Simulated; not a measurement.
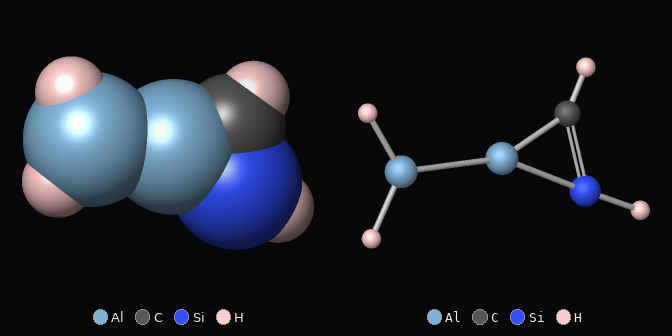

Both panels show the same species.

The geometry was computed by an optimisation with PBE0-D4/def2-TZVP. No frequency run is at hand to confirm it as a minimum.

Count the atoms of each element.

CH4Al2Si, 8 atoms: 1 carbon, 4 hydrogen, 2 aluminium and 1 silicon.

Count the bonded pairs by element.

2 Al–H, 1 Al–Al, 1 C–Al, 1 C–Si, 1 Al–Si, 1 C–H, 1 Si–H.

Name some functional groups or characteristic bonds that it holds.

Among them: Si–H bond.

Write the SMILES.

[AlH2][Al]1[CH]=[SiH]1

More results for the same structure follow; atom numbers are the same in all pictures, views and colours differ.

Shape

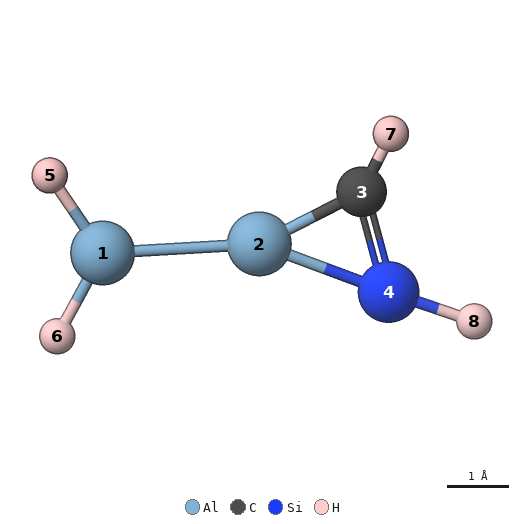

No frequency run is at hand to confirm it as a minimum.

List the bonds and their lengths.

| bond | length (Å) |
| --- | --- |
| Al1–Al2 | 2.586 |
| Al1–H5 | 1.590 |
| Al1–H6 | 1.588 |
| Al2–C3 | 1.891 |
| Al2–Si4 | 2.291 |
| C3–Si4 | 1.754 |
| C3–H7 | 1.085 |
| Si4–H8 | 1.503 |

Dipole moment

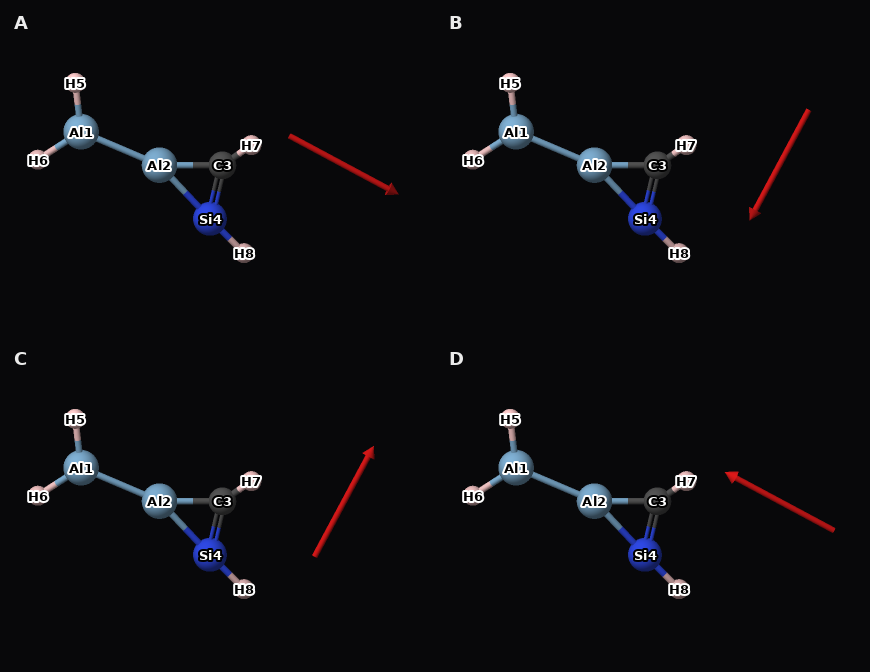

The same molecule four times, each with an arrow. No frequency run is at hand to confirm it as a minimum. Properties computed with RKS PBE0-D4/def2-TZVP.

Which arrow points along the dipole moment, from the negative to the positive end?

D. The dipole moment is 1.06 D; it points from the side of H8 to the side of H5 (the outermost atoms at the two ends).

Charges

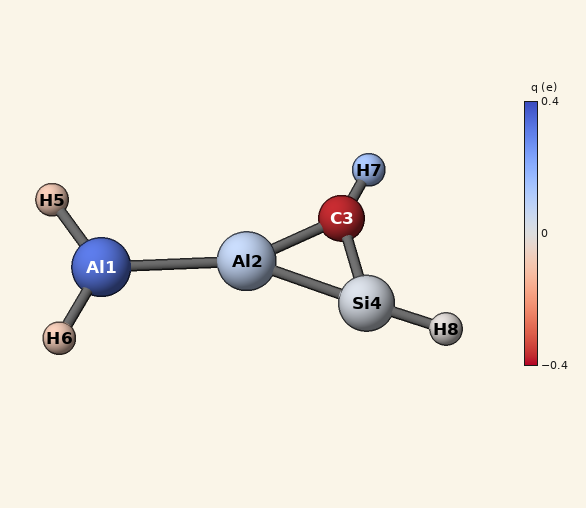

Atoms are coloured by their Mulliken charges. No frequency run is at hand to confirm it as a minimum. Method: RKS PBE0-D4/def2-TZVP.

Which atom carries the highest charge (most positive or least negative)?

Al1 (0.32 e).

And the lowest?

C3 (−0.37 e).

List the Mulliken charges.

```csv
atom,value (e)
Al1,0.32
Al2,0.07
C3,−0.37
Si4,0.02
H5,−0.08
H6,−0.08
H7,0.14
H8,−0.01
```

Electronic properties

No frequency run is at hand to confirm it as a minimum. Level of theory: RKS PBE0-D4/def2-TZVPP.

Predict the main results.

- HOMO energy (Kohn–Sham orbital): −6.39 eV
- LUMO energy (Kohn–Sham orbital): −2.75 eV
- HOMO–LUMO gap: 3.64 eV
- dispersion correction: −14.9 kJ/mol

Mulliken values depend strongly on the basis set and can even reverse the polarity of a bond.

Wall-clock times with 8 atoms in the input: PBE0-D4/def2-TZVPP, 4.3 s; PBE0-D4/def2-TZVP relaxation, 54 s. They ran on 2 threads of Arm Neoverse V2. Launch command: `dft run in.yaml --threads 2 --pin off --events-out ev --progress --plain --max-ram 4352MiB`. Each time covers all that its run computed. The hosts were shared with other jobs. The program was a development build.
